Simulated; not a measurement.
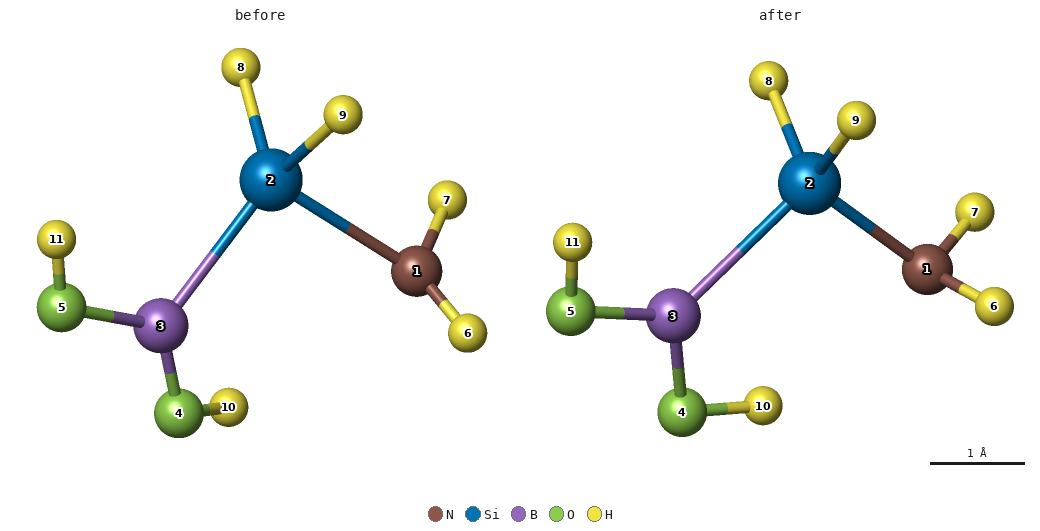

The structure of BSiNH₆O₂ before (left) and after (right) a relaxation, at one scale.

Style: ball-and-stick. Shown at a tilt.

Theory: RKS RPBE-d3bj/aug-cc-pVTZ.

Input
```yaml
crystal:
  periodic: [false, false, false]
  atoms:
    - {symbol: N, position_ang: [0.965925, 0.046147, 1.574286]}
    - {symbol: Si, position_ang: [-0.733131, 0.049751, 0.535012]}
    - {symbol: B, position_ang: [0.095919, 0.049692, -1.241591]}
    - {symbol: O, position_ang: [1.164889, 0.365351, -1.383241]}
    - {symbol: O, position_ang: [-0.786471, -0.410210, -2.271987]}
    - {symbol: H, position_ang: [1.603961, -0.700712, 1.608817]}
    - {symbol: H, position_ang: [0.697784, 0.827052, 2.411020]}
    - {symbol: H, position_ang: [-1.627337, 1.176958, 1.038870]}
    - {symbol: H, position_ang: [-1.406000, -1.214317, 1.232328]}
    - {symbol: H, position_ang: [1.578946, 0.955617, -0.703998]}
    - {symbol: H, position_ang: [-1.585724, -0.712291, -2.087568]}
basis:
  gaussian: {orbitals: aug-cc-pVTZ}
hamiltonian: {xc: {name: RPBE}, dispersion: d3bj}
relax: {f_tol: 0.001, max_steps: 3}
```

Run as
```bash
dft run in.yaml --threads 4 --pin off --events-out ev --progress --plain --max-ram 10444MiB
```

What changed between the two?

Answer. The relaxation stopped without meeting its thresholds, so the last structure isn't shown to be converged. The input was poor on purpose: steps. After 2 geometry steps the energy has fallen by 3.869 eV. Largest force component: 20 eV/Å at the start, 1.5 eV/Å at the end. The largest move after the best rigid fit is that of H6, 0.29 Å. By element the largest moves are H 0.29 Å, O 0.26 Å, Si 0.20 Å, N 0.20 Å, B 0.16 Å. Some distances before and after: B3–O4 1.124 → 1.351 Å, N1–Si2 1.992 → 1.820 Å, N1–H7 1.176 → 1.023 Å, O5–H11 0.874 → 0.973 Å. Bond angles that change, for instance: H6–N1–H7 128.9° → 106.4°, N1–Si2–H9 97.5° → 115.1°, Si2–N1–H6 125.0° → 109.9°. Among other motions, groups turn about B3–O4 by about 30°.

The run behind this (11 atoms in its input) lasted 14 s of wall time on 4 threads of Arm Neoverse V2. The host was shared with other jobs. The program was a development build.
